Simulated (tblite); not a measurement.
**Geometry relaxation of C$_{7}$H$_{11}$NSi (part 1 of 2)**

The run: geometry relaxation of C$_{7}$H$_{11}$NSi. Method and program: GFN2-xTB geometry optimisation, gas phase (tblite 0.8.0).

It belongs to a series of runs on one base structure; here: H on C replaced by N=CH2.

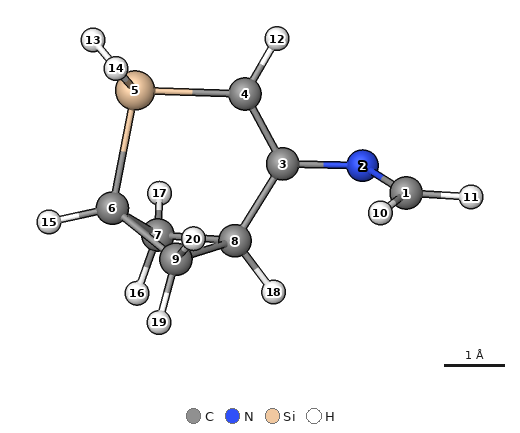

Fig. 1: The starting structure (ball-and-stick view, seen at a tilt; atoms are numbered from 1 in the order of the input).

Results in brief:

- outcome: converged
- total energy: −685.1909 eV
- hardware: 1 CPU thread, shared host
- wall time: 1.5 s
- peak memory: 0.18 GiB

Input:
```
{"job": {"kind": "relax", "xc": "GFN2-xTB", "basis": "xTB"}, "charge": 0, "multiplicity": 1}
C      3.059800    -0.547700    -0.283100
N      2.206300     0.059100    -1.067400
C      0.990000     0.268900    -0.496200
C      0.627500     1.499100    -0.058200
Si    -1.058400     1.811000     0.659500
C     -1.800200    -0.058300     0.393300
C     -1.431600    -0.546900    -1.044600
C     -0.004200    -0.875100    -0.468400
C     -0.734200    -1.096500     0.898400
H      2.815400    -0.862400     0.755000
H      4.063900    -0.764500    -0.650400
H      1.301500     2.331600    -0.092500
H     -1.831800     2.795000    -0.141800
H     -0.994800     2.148800     2.093400
H     -2.829200    -0.137500     0.741900
H     -1.999300    -1.438800    -1.337400
H     -1.487600     0.178100    -1.855800
H      0.423500    -1.801900    -0.888100
H     -1.148900    -2.101400     1.027700
H     -0.173000    -0.849800     1.811700
```

The first line tells a small driver script what to run in tblite; the rest is the geometry in Å.

Launched with:
```bash
OMP_NUM_THREADS=1 python <driver script> task.json out
```

What the program printed:
```
step      E/eV     max force
  0    -684.57789    4.242
  1    -684.78209    3.637
  2    -684.91605    0.815
  3    -684.97051    0.544
  4    -685.00443    0.562
  5    -685.02595    0.359
  6    -685.04525    0.285
  7    -685.05532    0.318
  8    -685.06491    0.240
  9    -685.07221    0.183
 10    -685.07963    0.231
 11    -685.08635    0.275
 12    -685.09273    0.228
 13    -685.09836    0.158
 14    -685.10336    0.162
 15    -685.10750    0.157
 16    -685.11082    0.136
 17    -685.11345    0.108
 18    -685.11516    0.076
 19    -685.11614    0.075
 20    -685.11690    0.071
 21    -685.11770    0.065
 22    -685.11852    0.059
 23    -685.11920    0.070
 24    -685.11974    0.066
 25    -685.12030    0.062
 26    -685.12101    0.069
 27    -685.12185    0.074
 28    -685.12269    0.060
 29    -685.12345    0.059
 30    -685.12424    0.063
 31    -685.12516    0.067
 32    -685.12614    0.065
 33    -685.12700    0.068
 34    -685.12770    0.083
 35    -685.12836    0.087
 36    -685.12916    0.077
 37    -685.13023    0.077
 38    -685.13158    0.083
 39    -685.13299    0.090
 40    -685.13416    0.083
 41    -685.13494    0.074
 42    -685.13556    0.052
 43    -685.13624    0.060
 44    -685.13696    0.060
 45    -685.13762    0.060
 46    -685.13821    0.067
 47    -685.13887    0.058
 48    -685.13966    0.108
 49    -685.14051    0.067
 50    -685.14134    0.059
 51    -685.14195    0.054
 52    -685.14250    0.056
 53    -685.14351    0.090
 54    -685.14455    0.107
 55    -685.14554    0.097
 56    -685.14638    0.077
 57    -685.14722    0.068
 58    -685.14812    0.082
 59    -685.14914    0.085
 60    -685.15023    0.144
 61    -685.15102    0.217
 62    -685.15270    0.113
 63    -685.15463    0.104
 64    -685.15627    0.095
 65    -685.15795    0.116
 66    -685.15978    0.144
 67    -685.16245    0.173
 68    -685.16498    0.159
 69    -685.16647    0.321
 70    -685.16904    0.136
 71    -685.17135    0.120
 72    -685.17419    0.096
 73    -685.17644    0.151
 74    -685.17834    0.166
 75    -685.17972    0.101
 76    -685.18084    0.121
 77    -685.18206    0.098
 78    -685.18326    0.117
 79    -685.18399    0.132
 80    -685.18467    0.070
 81    -685.18541    0.090
 82    -685.18637    0.129
 83    -685.18755    0.135
 84    -685.18841    0.089
 85    -685.18892    0.048
 86    -685.18923    0.038
 87    -685.18951    0.039
 88    -685.18972    0.051
 89    -685.18987    0.052
 90    -685.19000    0.050
 91    -685.19011    0.033
 92    -685.19021    0.036
 93    -685.19030    0.028
 94    -685.19038    0.021
 95    -685.19047    0.026
 96    -685.19055    0.027
 97    -685.19062    0.019
 98    -685.19069    0.016
 99    -685.19075    0.016
100    -685.19079    0.014
101    -685.19083    0.012
102    -685.19086    0.013
103    -685.19089    0.013
104    -685.19092    0.009
```

Trajectory as extended XYZ (Å, eV, eV/Å), 11 of the 105 frames kept, from step=0 to step=104:
```
20
Properties=species:S:1:pos:R:3:forces:R:3 step=0 energy=-684.57789
C     3.0598   -0.5477   -0.2831   -1.2550   1.0040  -1.6650
N     2.2063    0.0591   -1.0674    2.8730  -2.1030   2.3060
C     0.9900    0.2689   -0.4962   -2.0970   1.1640   0.2790
C     0.6275    1.4991   -0.0582   -0.1830  -0.7030  -0.1230
Si   -1.0584    1.8110    0.6595   -0.7860  -1.5500  -0.3750
C    -1.8002   -0.0583    0.3933    1.2550   0.6100  -0.0740
C    -1.4316   -0.5469   -1.0446    0.3340   0.6720   0.8210
C    -0.0042   -0.8751   -0.4684   -1.0020  -0.9660  -0.0600
C    -0.7342   -1.0965    0.8984   -0.0910   1.2280  -0.0640
H     2.8154   -0.8624    0.7550    0.1560   0.2260  -0.6960
H     4.0639   -0.7645   -0.6504   -0.3900   0.1370   0.0670
H     1.3015    2.3316   -0.0925    0.4900  -0.0070  -0.1500
H    -1.8318    2.7950   -0.1418    0.1210  -0.2190   0.2520
H    -0.9948    2.1488    2.0934   -0.0870  -0.0130  -0.1330
H    -2.8292   -0.1375    0.7419    0.0730  -0.2880  -0.1130
H    -1.9993   -1.4388   -1.3374    0.3260   0.1090   0.1640
H    -1.4876    0.1781   -1.8558    0.1000   0.0620   0.0770
H     0.4235   -1.8019   -0.8881    0.1660   0.3840   0.0660
H    -1.1489   -2.1014    1.0277    0.1100   0.1740  -0.2990
H    -0.1730   -0.8498    1.8117   -0.1120   0.0820  -0.2810
20
Properties=species:S:1:pos:R:3:forces:R:3 step=10 energy=-685.07963
C     3.0604   -0.5732   -0.2714    0.0150   0.0520  -0.1060
N     2.1933   -0.0171   -0.9831    0.0380  -0.0580   0.1970
C     0.9314    0.2597   -0.4883   -0.0680   0.0230  -0.0790
C     0.5911    1.4875   -0.0860    0.0260   0.0200   0.0620
Si   -1.1045    1.7403    0.6334   -0.0950   0.0390   0.0210
C    -1.7770   -0.0234    0.3980   -0.0180  -0.0630  -0.0210
C    -1.4174   -0.4937   -1.0242   -0.0930   0.0350   0.0630
C    -0.0385   -0.8841   -0.4725   -0.0310  -0.0100  -0.0190
C    -0.7216   -1.0255    0.8984   -0.0860   0.0160   0.0110
H     2.8981   -0.8811    0.7640    0.0580  -0.0030   0.0260
H     4.0334   -0.7441   -0.6956    0.1920  -0.1080  -0.0710
H     1.3429    2.2590   -0.1078    0.0530   0.0950  -0.0100
H    -1.8716    2.7388   -0.1133   -0.0980  -0.0110  -0.0250
H    -1.0400    2.1016    2.0568   -0.0330  -0.0420   0.0030
H    -2.8051   -0.2036    0.7250    0.1250   0.0490  -0.0420
H    -1.9818   -1.3893   -1.2931    0.0010   0.1110  -0.1340
H    -1.4447    0.2332   -1.8363    0.0060  -0.0560   0.0600
H     0.4371   -1.7727   -0.8900   -0.0310  -0.0910  -0.0180
H    -1.1493   -2.0248    0.9947    0.0680  -0.0010   0.1530
H    -0.1414   -0.7767    1.7882   -0.0270   0.0040  -0.0720
20
Properties=species:S:1:pos:R:3:forces:R:3 step=21 energy=-685.11770
C     3.1057   -0.5938   -0.2722    0.0340  -0.0120  -0.0040
N     2.1983   -0.0471   -0.9355   -0.0320  -0.0420  -0.0180
C     0.9353    0.2458   -0.4656   -0.0200   0.0330  -0.0010
C     0.5861    1.4818   -0.0806   -0.0280   0.0230   0.0380
Si   -1.1275    1.7395    0.6157    0.0240   0.0440   0.0170
C    -1.7858   -0.0260    0.3915    0.0040   0.0170   0.0210
C    -1.4240   -0.4714   -1.0321    0.0300  -0.0150   0.0040
C    -0.0536   -0.8902   -0.4737    0.0120   0.0090  -0.0220
C    -0.7256   -1.0095    0.9069    0.0330  -0.0210  -0.0310
H     3.0172   -0.8935    0.7762   -0.0010   0.0170  -0.0030
H     4.0548   -0.7846   -0.7528    0.0220  -0.0060  -0.0410
H     1.3391    2.2581   -0.0959   -0.0270  -0.0240   0.0220
H    -1.9577    2.7015   -0.1181    0.0270  -0.0150  -0.0110
H    -1.0900    2.0670    2.0488    0.0010   0.0270  -0.0110
H    -2.8074   -0.2017    0.7198   -0.0590  -0.0260  -0.0110
H    -2.0034   -1.3339   -1.3622    0.0200  -0.0170  -0.0080
H    -1.4238    0.2813   -1.8198    0.0230   0.0060   0.0320
H     0.4030   -1.7890   -0.8954   -0.0080  -0.0030   0.0260
H    -1.1232   -2.0101    1.0766   -0.0140  -0.0120   0.0000
H    -0.1225   -0.7135    1.7655   -0.0420   0.0180   0.0020
20
Properties=species:S:1:pos:R:3:forces:R:3 step=31 energy=-685.12516
C     3.1201   -0.5954   -0.3043    0.0440   0.0000   0.0420
N     2.1844   -0.0677   -0.9433   -0.0050  -0.0160   0.0040
C     0.9369    0.2392   -0.4418    0.0280   0.0250  -0.0110
C     0.5857    1.4699   -0.0424   -0.0040   0.0020   0.0290
Si   -1.1401    1.7341    0.6249    0.0230   0.0230  -0.0230
C    -1.8019   -0.0333    0.3870    0.0120   0.0340   0.0550
C    -1.4129   -0.4664   -1.0329    0.0140   0.0000   0.0100
C    -0.0549   -0.8933   -0.4544    0.0270   0.0220  -0.0300
C    -0.7428   -1.0089    0.9174    0.0470  -0.0250  -0.0260
H     3.0776   -0.8568    0.7587   -0.0020   0.0210  -0.0350
H     4.0493   -0.8110   -0.8165   -0.0520   0.0250  -0.0340
H     1.3310    2.2534   -0.0509   -0.0040  -0.0390   0.0050
H    -1.9448    2.6876   -0.1492    0.0140  -0.0180   0.0080
H    -1.1056    2.1098    2.0470   -0.0360  -0.0320  -0.0310
H    -2.8277   -0.2248    0.6928   -0.0550   0.0290   0.0110
H    -1.9816   -1.3246   -1.3901   -0.0220   0.0000  -0.0050
H    -1.3934    0.3035   -1.8024    0.0130  -0.0240  -0.0310
H     0.3973   -1.7965   -0.8705    0.0160   0.0020   0.0260
H    -1.1258   -2.0147    1.0882   -0.0480   0.0000   0.0210
H    -0.1559   -0.6936    1.7798   -0.0120  -0.0290   0.0160
20
Properties=species:S:1:pos:R:3:forces:R:3 step=42 energy=-685.13556
C     3.1460   -0.5739   -0.3633    0.0100   0.0170   0.0040
N     2.1533   -0.0970   -0.9537    0.0360  -0.0070   0.0190
C     0.9385    0.2260   -0.3952    0.0330  -0.0200  -0.0010
C     0.6070    1.4521    0.0331    0.0070  -0.0290   0.0090
Si   -1.1395    1.7383    0.6236   -0.0200  -0.0140   0.0120
C    -1.8099   -0.0225    0.3788   -0.0050  -0.0200   0.0350
C    -1.3931   -0.4704   -1.0308   -0.0400   0.0260   0.0170
C    -0.0549   -0.9063   -0.4154   -0.0070   0.0180  -0.0280
C    -0.7799   -1.0162    0.9361    0.0170  -0.0040  -0.0120
H     3.1898   -0.7667    0.7133    0.0390   0.0090  -0.0330
H     4.0238   -0.8187   -0.9474   -0.0060   0.0230   0.0260
H     1.3588    2.2283    0.0339    0.0090  -0.0210  -0.0260
H    -1.9074    2.6701   -0.2099    0.0080   0.0280   0.0010
H    -1.1939    2.1280    2.0372   -0.0050   0.0030   0.0230
H    -2.8472   -0.1917    0.6641   -0.0060   0.0010  -0.0240
H    -1.9711   -1.3180   -1.3996    0.0180  -0.0030   0.0100
H    -1.3370    0.2951   -1.8032   -0.0180  -0.0240  -0.0250
H     0.4146   -1.8083   -0.8148   -0.0390  -0.0200   0.0060
H    -1.1924   -2.0141    1.0920   -0.0060   0.0180  -0.0130
H    -0.2107   -0.7235    1.8184   -0.0230   0.0190   0.0000
```

Hardware: one thread of Arm Neoverse N1. The machine was shared with other jobs.
